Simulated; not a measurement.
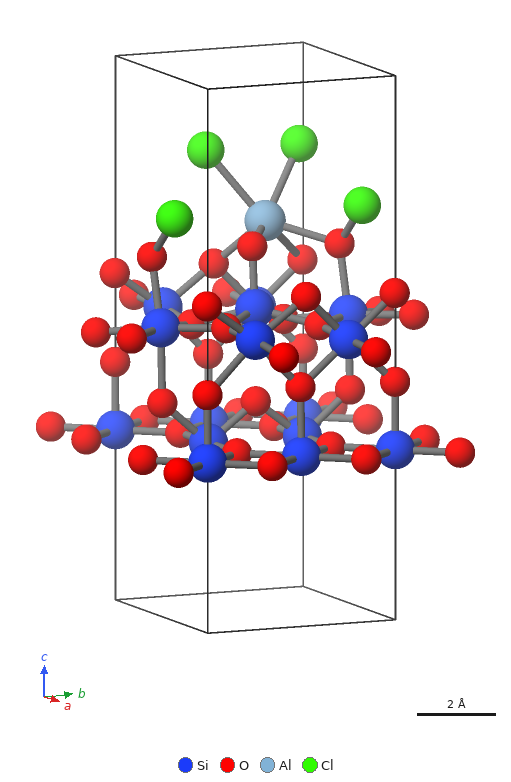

*The structure as given in the input (ball-and-stick view of the cell of the calculation, with the vacuum cut short, seen slightly off an axis; bonded neighbours outside the cell are drawn too). An atom can appear more than once, as a periodic image.*

# Molecular dynamics, with input and output: AlSi8Cl3O16 (part 1 of 3)

AlSi8Cl3O16 (slab, 28 atoms in the cell), computed with DFT PBE, scalar-relativistic, plane waves, PAW, PAW set soft_1, no spin polarisation.

The structure derives from an entry of the Crystallography Open Database. The input holds or restrains some coordinates. It belongs to a series of runs on one base structure; here: dynamics from the start.

### Input
```yaml
accuracy: low
crystal:
  lattice:
    - [5.878037, 0.0, 0.0]
    - [0.0, 5.3204, 0.0]
    - [0.0, 0.0, 15.748866]
  atoms:
    - { symbol: Si, position: [0.0, 0.0, 0.0634966] }
    - { symbol: Si, position: [0.5, 0.25, 0.0634966] }
    - { symbol: O, position: [-0.00775643, 0.00185659, 0.17603455] }
    - { symbol: O, position: [0.1921, 0.25, 0.0634966] }
    - { symbol: O, position: [0.50435651, 0.001197, 0.13596858] }
    - { symbol: O, position: [0.8079, 0.25, 0.0634966] }
    - { symbol: Si, position: [0.49415072, -0.00156458, 0.26086408] }
    - { symbol: Si, position: [0.00562937, 0.25042364, 0.2628311] }
    - { symbol: O, position: [0.42763944, -0.01643386, 0.37560703] }
    - { symbol: O, position: [0.69247887, 0.2497058, 0.26552792] }
    - { symbol: O, position: [0.01366953, -0.010849, 0.32548882] }
    - { symbol: O, position: [0.30783323, 0.25376382, 0.25047456] }
    - { symbol: Si, position: [0.0, 0.5, 0.0634966] }
    - { symbol: Si, position: [0.5, 0.75, 0.0634966] }
    - { symbol: O, position: [-0.00931929, 0.49820909, 0.17815577] }
    - { symbol: O, position: [0.1921, 0.75, 0.0634966] }
    - { symbol: O, position: [0.50308083, 0.49961178, 0.12760269] }
    - { symbol: O, position: [0.8079, 0.75, 0.0634966] }
    - { symbol: Si, position: [0.49744552, 0.4976327, 0.28210036] }
    - { symbol: Si, position: [-0.0064261, 0.75351387, 0.25214457] }
    - { symbol: O, position: [0.45596104, 0.50448442, 0.38301397] }
    - { symbol: O, position: [0.68842872, 0.74765122, 0.2592077] }
    - { symbol: O, position: [0.01259972, 0.51723941, 0.32952544] }
    - { symbol: O, position: [0.3061004, 0.74554499, 0.24844754] }
    - { symbol: Al, position: [0.21857049, 0.68995382, 0.40865229] }
    - { symbol: Cl, position: [0.10579001, 0.42877321, 0.52566822] }
    - { symbol: Cl, position: [0.63907243, 1.0005233, 0.45044861] }
    - { symbol: Cl, position: [0.10742291, 0.92561249, 0.5255337] }
basis:
  ecutwfc: 420.0
kpoints:
  mp_grid: { grid: [2, 2, 1] }
hamiltonian:
  xc: pbe
  pseudopotentials: { kind: paw, paw: { folder: soft_1 } }
scf:
  occupations: { method: fermi_dirac, width: 0.05 }
  lower_state_search: "off"
md:
  timestep: 1
  n_steps: 250
  ensemble: nvt_langevin
  temperature: 900.0
  initial_velocities: maxwell_boltzmann
  seed: 507726
  friction: 0.05
  constraints: [{ sites: [0, 1, 3, 5, 12, 13, 15, 17] }]
```

Hardware: 2 threads of Arm Neoverse V1, 24 GiB of memory available, shared host.

Launched with:
```bash
dft run input.yaml --threads 2 --pin off --max-ram 5120MiB --backend cpu --events-out ev --progress --plain --runs-dir out
```

### The program's output
```
Warning: md: disabling space-group detection — thermal motion breaks the input geometry's symmetry, so no spatial operation reduces the k-mesh or symmetrises the density; time reversal is kept, so that k and −k are solved as one point where they differ and the mesh holds both, and exact exchange and, on two spinor components, a DFT+U term hold to it where the run has them: on two components no moment then forms, and a state that bears one, which a typed moment (crystal.atoms[].spin; refused beside efield: under a hybrid functional) reaches, can lie lower, under hf by electronvolts; crystal.symmetry.detect: false (a key that needs symmetry detection or time reversal refuses this as the deck is read) with time_reversal: false beside it drops time reversal too
Engine: dft, aarch64-unknown-linux-gnu
Pseudopotentials: kind: paw
Pseudopotential: Si, paw, valence charge 4, recommended cutoff 420 eV (normal), [file]
Pseudopotential: O, paw, valence charge 6, recommended cutoff 420 eV (normal), [file]
Pseudopotential: Al, paw, valence charge 3, recommended cutoff 420 eV (normal), [file]
Pseudopotential: Cl, paw, valence charge 7, recommended cutoff 420 eV (normal), [file]
Functional definition: PBE
  parameter kappa = 0.804
  parameter beta = 0.06672455060314922
  exchange = pbe_x(kappa = kappa, mu = beta*pi^2/3)
  correlation = pbe_c(beta = beta)
Crystal: 28 atoms, lattice volume = 492.522 Å³
Basis set: ecut = 420 eV, 9671 PW (Γ), exchange–correlation on 80×72×216 points (8 copies of the dense FFT grid, shifted against one another)
Bands: 104, of which v1, the nominal top of the filled ones, is band 76 counted from 1 (75 counted from 0)
Symmetry: 1 space group operations
k-points: 4
Non-local potential: Si, projectors of the file, l = 0: 2, l = 1: 2, l = 2: 1
Non-local potential: O, projectors of the file, l = 0: 2, l = 1: 2, l = 2: 1
Non-local potential: Al, projectors of the file, l = 0: 2, l = 1: 2, l = 2: 1
Non-local potential: Cl, projectors of the file, l = 0: 2, l = 1: 2, l = 2: 1
PAW form: soft (Blöchl's): semilocal exchange-correlation on the pseudo side does not see the compensation charge
PAW one-centre angular grid: Si, 110 points (default); XC on 64 Gauss nodes
PAW one-centre angular grid: O, 110 points (default); XC on 64 Gauss nodes
PAW one-centre angular grid: Al, 110 points (default); XC on 64 Gauss nodes
PAW one-centre angular grid: Cl, 110 points (default); XC on 64 Gauss nodes
Initial density: superposition of atomic densities (neutral atoms: chi_scale 0, normalization atom)
Initial wavefunctions: pseudopotential atomic-orbital guess
Functional: x = pbe(κ = 0.804, μ = 0.2195149727645171), c = pbe(β = 0.06672455060314922)
SCF iter   1: F=—  HF=-17977.233906 eV  |F-HF|=—  |Δ(HF+E_count)|=         —  Δρ=1.27e-1  dr2=7.42e1  ethr=3.10e-3  ⟨swp⟩=7.5  Hψ=2126  notcnv=0  defer=52
preconditioner: auto → Resta (q_TF=auto, 2.243 Å⁻¹)  ε∞=2.5  [insulator: Δε(μ)=0.549 eV  Ē_g=17.078 eV  σ=0.050 eV  W_gap=0.99  n_scr=80 (ndim 8)  ℏωp=20.6 eV  f_vac=0.365  D(μ)=0.12/eV (n_scr^D=0)  ε∞_Penn≈2.5  vacuum switching on, ρ_ref=2.1e-2 e/Å³]
SCF iter   2: F=—  HF=-17956.289086 eV  |F-HF|=—  |Δ(HF+E_count)|=    2.09e1  Δρ=4.43e-2  dr2=7.38e0  ethr=3.10e-3  ⟨swp⟩=4.0  Hψ=1073  notcnv=0  defer=90
preconditioner: auto → LDOS  [insulator: Δε(μ)=0.254 eV  Ē_g=15.362 eV  σ=0.050 eV  W_gap=0.50  n_scr=80 (ndim 8)  ℏωp=20.6 eV  f_vac=0.370  D(μ)=5.38/eV (n_scr^D=22)  ε∞_Penn≈2.8  β→1.0]
SCF iter   3: F=—  HF=-17955.646729 eV  |F-HF|=—  |Δ(HF+E_count)|=   6.42e-1  Δρ=1.41e-2  dr2=8.23e-1  ethr=3.10e-3  ⟨swp⟩=4.2  Hψ=726  notcnv=0  defer=75
SCF iter   4: F=—  HF=-17955.733260 eV  |F-HF|=—  |Δ(HF+E_count)|=   8.65e-2  Δρ=1.42e-2  dr2=9.52e-1  ethr=5.42e-4  ⟨swp⟩=4.0  Hψ=824  notcnv=0  defer=75
SCF iter   5: F=—  HF=-17955.520345 eV  |F-HF|=—  |Δ(HF+E_count)|=   2.13e-1  Δρ=1.92e-3  dr2=2.49e-2  ethr=5.42e-4  ⟨swp⟩=3.8  Hψ=744  notcnv=0  defer=75
SCF iter   6: F=—  HF=-17955.519679 eV  |F-HF|=—  |Δ(HF+E_count)|=   6.66e-4  Δρ=1.11e-3  dr2=7.82e-3  ethr=1.64e-5  ⟨swp⟩=2.2  Hψ=693  notcnv=0  defer=75
SCF iter   7: F=—  HF=-17955.518505 eV  |F-HF|=—  |Δ(HF+E_count)|=   1.17e-3  Δρ=5.28e-4  dr2=2.20e-3  ethr=5.14e-6  ⟨swp⟩=2.0  Hψ=582  notcnv=0  defer=75
SCF iter   8: F=—  HF=-17955.518139 eV  |F-HF|=—  |Δ(HF+E_count)|=   3.66e-4  Δρ=2.36e-4  dr2=6.40e-4  ethr=1.45e-6  ⟨swp⟩=2.0  Hψ=582  notcnv=0  defer=75
SCF iter   9: F=—  HF=-17955.518015 eV  |F-HF|=—  |Δ(HF+E_count)|=   1.23e-4  Δρ=1.71e-4  dr2=2.00e-4  ethr=4.21e-7  ⟨swp⟩=2.0  Hψ=659  notcnv=0  defer=75
SCF iter  10: F=—  HF=-17955.517977 eV  |F-HF|=—  |Δ(HF+E_count)|=   3.86e-5  Δρ=9.30e-5  dr2=5.88e-5  ethr=1.32e-7  ⟨swp⟩=2.0  Hψ=599  notcnv=0  defer=75
SCF iter  11: F=—  HF=-17955.517300 eV  |F-HF|=—  |Δ(HF+E_count)|=   6.77e-4  Δρ=4.59e-5  dr2=1.39e-5  ethr=3.87e-8  ⟨swp⟩=2.0  Hψ=612  notcnv=0  defer=75
SCF iter  12: F=—  HF=-17955.517455 eV  |F-HF|=—  |Δ(HF+E_count)|=   1.56e-4  Δρ=2.96e-5  dr2=5.76e-6  ethr=9.15e-9  ⟨swp⟩=2.0  Hψ=613  notcnv=0  defer=75
SCF iter  13: F=—  HF=-17955.517455 eV  |F-HF|=—  |Δ(HF+E_count)|=   3.56e-7  Δρ=2.24e-5  dr2=3.02e-6  ethr=3.79e-9  ⟨swp⟩=2.0  Hψ=594  notcnv=0  defer=75
SCF iter  14: F=—  HF=-17955.517455 eV  |F-HF|=—  |Δ(HF+E_count)|=   5.22e-7  Δρ=9.53e-6  dr2=4.87e-7  ethr=1.99e-9  ⟨swp⟩=2.0  Hψ=607  notcnv=0  defer=75
SCF iter  15: F=—  HF=-17955.517455 eV  |F-HF|=—  |Δ(HF+E_count)|=   2.01e-8  Δρ=4.19e-6  dr2=1.38e-7  ethr=3.20e-10  ⟨swp⟩=2.2  Hψ=616  notcnv=0  defer=75
SCF iter  16: F=—  HF=-17955.517455 eV  |F-HF|=—  |Δ(HF+E_count)|=   8.09e-9  Δρ=2.75e-6  dr2=6.43e-8  ethr=9.07e-11  ⟨swp⟩=2.0  Hψ=594  notcnv=0  defer=75
SCF iter  17: F=-17955.517455 eV  HF=-17955.517455 eV  |F-HF|=3.61e-9  |Δ(HF+E_count)|=   6.88e-9  Δρ=1.88e-6  dr2=2.48e-8  ethr=1.84e-11  ⟨swp⟩=4.0  Hψ=1572  notcnv=0
SCF 1 converged in 17 iterations: F = -17955.517455 eV  dr2 = 2.48e-8
  greatest PAW one-centre occupation: 0.916 electrons in one spin orbital (limit 2), on the Cl atom at site 27 (counted from 0), in its partial waves of l = 0
md step     0: t =     0.00 fs  T =   900.0 K  F+E_penalty+E_count = -17955.51745452 eV  E_kin = 2.326680 eV  (17 SCF iters)
Initial density: handed on by an earlier stage of this run
Initial wavefunctions: those handed on with the density
iter 1 solved again at ethr=1.12e-5 eV; its pass at ethr=3.10e-3 eV (dr2=1.70e-2 eV) is discarded
SCF iter   1: F=—  HF=-17955.502313 eV  |F-HF|=—  |Δ(HF+E_count)|=         —  Δρ=1.91e-3  dr2=1.66e-2  ethr=1.12e-5  ⟨swp⟩=6.8  Hψ=2495  notcnv=0  defer=2
preconditioner: auto → LDOS  [metal: Δε(μ)=0.078 eV  Ē_g=15.290 eV  σ=0.050 eV  W_gap=0.37  n_scr=80 (ndim 8)  ℏωp=20.6 eV  f_vac=0.377  D(μ)=4.37/eV (n_scr^D=18)  β→1.0]
SCF iter   2: F=—  HF=-17955.499109 eV  |F-HF|=—  |Δ(HF+E_count)|=   3.20e-3  Δρ=1.12e-3  dr2=8.21e-3  ethr=1.09e-5  ⟨swp⟩=3.2  Hψ=825  notcnv=0  defer=18
SCF iter   3: F=—  HF=-17955.496502 eV  |F-HF|=—  |Δ(HF+E_count)|=   2.61e-3  Δρ=4.57e-4  dr2=1.29e-3  ethr=5.40e-6  ⟨swp⟩=2.0  Hψ=687  notcnv=0  defer=18
SCF iter   4: F=—  HF=-17955.496250 eV  |F-HF|=—  |Δ(HF+E_count)|=   2.52e-4  Δρ=2.00e-4  dr2=2.77e-4  ethr=8.48e-7  ⟨swp⟩=2.0  Hψ=643  notcnv=0  defer=18
[...]
md step     1: t =     1.00 fs  T =   941.3 K  F+E_penalty+E_count = -17955.49570306 eV  E_kin = 2.433349 eV  (11 SCF iters)
[... from here on the SCF iterations and repeated set-up lines of each step are left out, up to the last step ...]
md step     2: t =     2.00 fs  T =   859.5 K  F+E_penalty+E_count = -17955.42967861 eV  E_kin = 2.222088 eV  (11 SCF iters)
md step     3: t =     3.00 fs  T =   865.3 K  F+E_penalty+E_count = -17955.32502832 eV  E_kin = 2.236951 eV  (11 SCF iters)
md step     4: t =     4.00 fs  T =   793.5 K  F+E_penalty+E_count = -17955.19270020 eV  E_kin = 2.051272 eV  (11 SCF iters)
md step     5: t =     5.00 fs  T =   779.3 K  F+E_penalty+E_count = -17955.04595976 eV  E_kin = 2.014737 eV  (9 SCF iters)
md step     6: t =     6.00 fs  T =   798.6 K  F+E_penalty+E_count = -17954.88065724 eV  E_kin = 2.064550 eV  (9 SCF iters)
md step     7: t =     7.00 fs  T =   751.5 K  F+E_penalty+E_count = -17954.69525077 eV  E_kin = 1.942798 eV  (7 SCF iters)
md step     8: t =     8.00 fs  T =   767.5 K  F+E_penalty+E_count = -17954.50283623 eV  E_kin = 1.984018 eV  (8 SCF iters)
md step     9: t =     9.00 fs  T =   667.1 K  F+E_penalty+E_count = -17954.31055663 eV  E_kin = 1.724510 eV  (8 SCF iters)
md step    10: t =    10.00 fs  T =   539.6 K  F+E_penalty+E_count = -17954.13336903 eV  E_kin = 1.395001 eV  (10 SCF iters)
md step    11: t =    11.00 fs  T =   413.1 K  F+E_penalty+E_count = -17953.98590961 eV  E_kin = 1.068067 eV  (8 SCF iters)
md step    12: t =    12.00 fs  T =   464.3 K  F+E_penalty+E_count = -17953.86692311 eV  E_kin = 1.200237 eV  (8 SCF iters)
md step    13: t =    13.00 fs  T =   480.3 K  F+E_penalty+E_count = -17953.77354866 eV  E_kin = 1.241778 eV  (8 SCF iters)
md step    14: t =    14.00 fs  T =   491.1 K  F+E_penalty+E_count = -17953.73630231 eV  E_kin = 1.269493 eV  (9 SCF iters)
md step    15: t =    15.00 fs  T =   560.0 K  F+E_penalty+E_count = -17953.75340482 eV  E_kin = 1.447805 eV  (9 SCF iters)
md step    16: t =    16.00 fs  T =   615.2 K  F+E_penalty+E_count = -17953.78829043 eV  E_kin = 1.590374 eV  (9 SCF iters)
md step    17: t =    17.00 fs  T =   621.5 K  F+E_penalty+E_count = -17953.81762008 eV  E_kin = 1.606773 eV  (8 SCF iters)
md step    18: t =    18.00 fs  T =   678.0 K  F+E_penalty+E_count = -17953.84116433 eV  E_kin = 1.752732 eV  (8 SCF iters)
md step    19: t =    19.00 fs  T =   624.7 K  F+E_penalty+E_count = -17953.85280834 eV  E_kin = 1.614898 eV  (10 SCF iters)
md step    20: t =    20.00 fs  T =   682.4 K  F+E_penalty+E_count = -17953.86114517 eV  E_kin = 1.764109 eV  (12 SCF iters)
md step    21: t =    21.00 fs  T =   836.3 K  F+E_penalty+E_count = -17953.87798708 eV  E_kin = 2.161927 eV  (8 SCF iters)
md step    22: t =    22.00 fs  T =   991.7 K  F+E_penalty+E_count = -17953.88306158 eV  E_kin = 2.563633 eV  (8 SCF iters)
md step    23: t =    23.00 fs  T =   990.4 K  F+E_penalty+E_count = -17953.87322005 eV  E_kin = 2.560366 eV  (9 SCF iters)
md step    24: t =    24.00 fs  T =   991.1 K  F+E_penalty+E_count = -17953.85018840 eV  E_kin = 2.562092 eV  (9 SCF iters)
md step    25: t =    25.00 fs  T =  1056.5 K  F+E_penalty+E_count = -17953.79815935 eV  E_kin = 2.731151 eV  (9 SCF iters)
md step    26: t =    26.00 fs  T =  1069.4 K  F+E_penalty+E_count = -17953.71170294 eV  E_kin = 2.764547 eV  (8 SCF iters)
md step    27: t =    27.00 fs  T =  1044.7 K  F+E_penalty+E_count = -17953.61766022 eV  E_kin = 2.700788 eV  (8 SCF iters)
md step    28: t =    28.00 fs  T =  1120.1 K  F+E_penalty+E_count = -17953.53079670 eV  E_kin = 2.895601 eV  (8 SCF iters)
md step    29: t =    29.00 fs  T =  1065.5 K  F+E_penalty+E_count = -17953.43019165 eV  E_kin = 2.754660 eV  (8 SCF iters)
md step    30: t =    30.00 fs  T =   888.0 K  F+E_penalty+E_count = -17953.33614493 eV  E_kin = 2.295753 eV  (10 SCF iters)
md step    31: t =    31.00 fs  T =   930.3 K  F+E_penalty+E_count = -17953.26519252 eV  E_kin = 2.405072 eV  (8 SCF iters)
md step    32: t =    32.00 fs  T =   909.2 K  F+E_penalty+E_count = -17953.19574443 eV  E_kin = 2.350536 eV  (8 SCF iters)
md step    33: t =    33.00 fs  T =   855.5 K  F+E_penalty+E_count = -17953.13610683 eV  E_kin = 2.211550 eV  (7 SCF iters)
md step    34: t =    34.00 fs  T =   915.6 K  F+E_penalty+E_count = -17953.08303209 eV  E_kin = 2.367005 eV  (7 SCF iters)
md step    35: t =    35.00 fs  T =  1020.4 K  F+E_penalty+E_count = -17953.04143675 eV  E_kin = 2.637894 eV  (7 SCF iters)
md step    36: t =    36.00 fs  T =  1095.8 K  F+E_penalty+E_count = -17953.03237322 eV  E_kin = 2.832805 eV  (7 SCF iters)
md step    37: t =    37.00 fs  T =  1018.6 K  F+E_penalty+E_count = -17953.03115864 eV  E_kin = 2.633348 eV  (7 SCF iters)
md step    38: t =    38.00 fs  T =  1016.7 K  F+E_penalty+E_count = -17953.03690703 eV  E_kin = 2.628398 eV  (7 SCF iters)
```

The PBE dynamics run behind this (28 atoms in its input) took 24 min of wall time on 2 threads of Arm Neoverse V1. The machine was shared, so the time is rough. The program was a development build.
